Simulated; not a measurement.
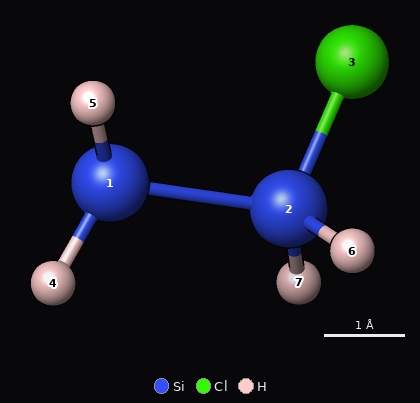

Fig. 1: The structure as given in the input (ball-and-stick view, seen at a tilt; atoms are numbered from 1 in the order of the input). Bond lengths as drawn: Cl–Si 2.09 Å, H–Si 1.49 to 1.50 Å and Si–Si 2.34 Å.

Run report: Si2H4Cl, single-point calculation

- system: Si2H4Cl, multiplicity 2
- method: PBE/def2-TZVP, UKS

The geometry was optimised with B3LYP/def2-SVP.

### Input
```yaml
crystal:
  periodic: [false, false, false]
  atoms:
    - {symbol: Si, position_ang: [-0.725750, 0.852910, -0.348870]}
    - {symbol: Si, position_ang: [0.576620, -0.965725, 0.348216]}
    - {symbol: Cl, position_ang: [2.449675, -0.229744, 0.915346]}
    - {symbol: H, position_ang: [-2.073020, 0.453175, -0.862126]}
    - {symbol: H, position_ang: [-0.860650, 1.918010, 0.689769]}
    - {symbol: H, position_ang: [0.002985, -1.697770, 1.516104]}
    - {symbol: H, position_ang: [0.756539, -1.928656, -0.774240]}
basis:
  gaussian: {orbitals: def2-TZVP}
magnetization: {spin_polarized: true, initial_magnetization: 1}
hamiltonian: {xc: pbe}
```

Machine: 1 thread of Arm Neoverse V2, 24 GiB of memory available, shared host.

Launched with:
```bash
dft run molecule.yaml --threads 1 --pin off --max-ram 3480MiB --events-out events.jsonl --progress --plain --runs-dir runs
```

### Log
```
Functional definition: PBE
  name "PBE"
  parameter kappa = 0.804
  parameter beta = 0.06672455060314922
  exchange = pbe_x(kappa = kappa, mu = beta*pi^2/3)
  correlation = pbe_c(beta = beta)
936 factors; their error is unknown
mean field evaluation 1: about -28328.9837 eV, gradient 1.3e1 eV
mean field evaluation 2: about -28329.5895 eV, gradient 1.0e1 eV
mean field evaluation 4: about -28330.3006 eV, gradient 1.1e0 eV
mean field evaluation 8: about -28330.3058 eV, gradient 2.0e-2 eV
mean field evaluation 16: about -28330.2929 eV, gradient 2.6e-5 eV
mean field -28330.29288433 eV, -1041.1190605370 hartree, gradient 2.6e-5 eV, S^2 0.753827; 0 other end points of the search recorded, 0 dependent functions left out
reference -28330.29292839 eV, -1041.1190621560 hartree; 25, 24 occupied and 110, 111 virtual orbitals, 936 factors
Total energy: -28330.29292839 eV, -1041.1190621560 hartree
```

### Key numbers

| quantity | value |
| --- | --- |
| outcome | converged |
| total energy | −1041.119062 hartree |
| basis functions | 135 |
| ⟨S²⟩ | 0.754 |
| SCF solution under orbital rotations | stable |
| wall time | 4.5 s |
| peak memory | 0.17 GiB |
